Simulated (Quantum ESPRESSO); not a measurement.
# Distances in amorphous HgSe₀.₂₄S₀.₇₆

Amorphous HgSe₀.₂₄S₀.₇₆ at 7.67 g/cm³. The cell comes from a melt at 2500 K, run with the Stillinger–Weber potential of Zhou and co-workers (2013) and cooled to 500 K at 1000 K/ps, and the energy was minimised. g(r) compares the number of pairs at each distance with that of a uniform spread of atoms; distances are smeared by 0.07 Å. Other pairs aren't drawn.

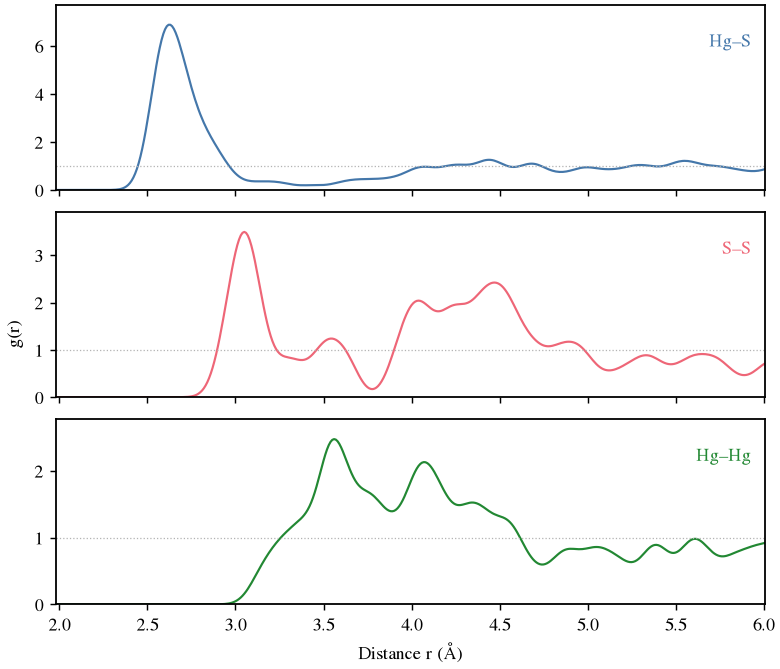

g(r) of Hg–S peaks at 2.6 Å. Counted to 3.4 Å, a Hg atom has 2.9 S neighbours on average, and 0.1 Å more makes that 3.0. Its Se neighbours aren't counted here. Beyond 6.0 Å, half the width of the box, the cell's own copies would show.

Unless a measurement is named, the values are calculated.

Run time: 13 min on 4 MPI ranks of Arm Neoverse V2, shared host (Quantum ESPRESSO's pw.x, SCF, PBE, Hg33Se8S25, 66 atoms, k-mesh 1×1×1).

[This study's Quantum ESPRESSO runs used version 7.5.]
